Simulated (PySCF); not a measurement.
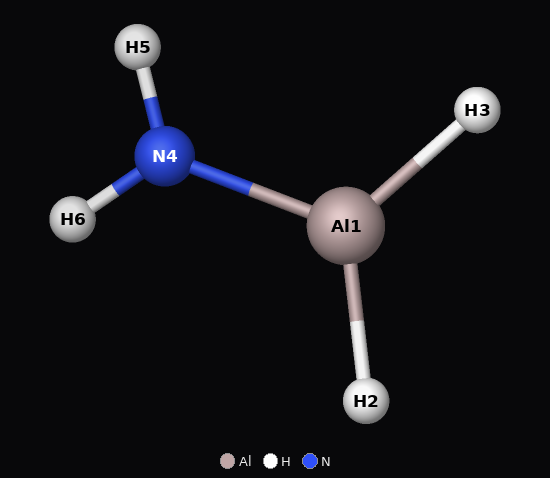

The computed structure is the end point of a PBE0-D3(BJ)/def2-SVP optimisation. No frequency run is at hand to confirm it as a minimum. Properties computed with B3LYP/pcJ-1 indirect spin-spin coupling, non-relativistic, gas phase (PySCF 2.14.0). Isotopes: 27Al, 1H, 15N.

Give the spin–spin coupling constants of these pairs, with the number of bonds between them: Al1/H2, Al1/N4, N4/H6, Al1/H6, H3/N4, H5/H6, H2/H5, H3/H6.

```
   pair  bonds apart  J (Hz)
Al1, H2            1   332.6
Al1, N4            1   −41.3
 N4, H6            1   −77.4
Al1, H6            2     4.6
 H3, N4            2   −11.4
 H5, H6            2    −8.6
 H2, H5            3     9.3
 H3, H6            3     9.3
```

The B3LYP/pcJ-1 indirect spin-spin coupling run behind this (6 atoms in its input) needed 8.4 s on one thread (processor not recorded).
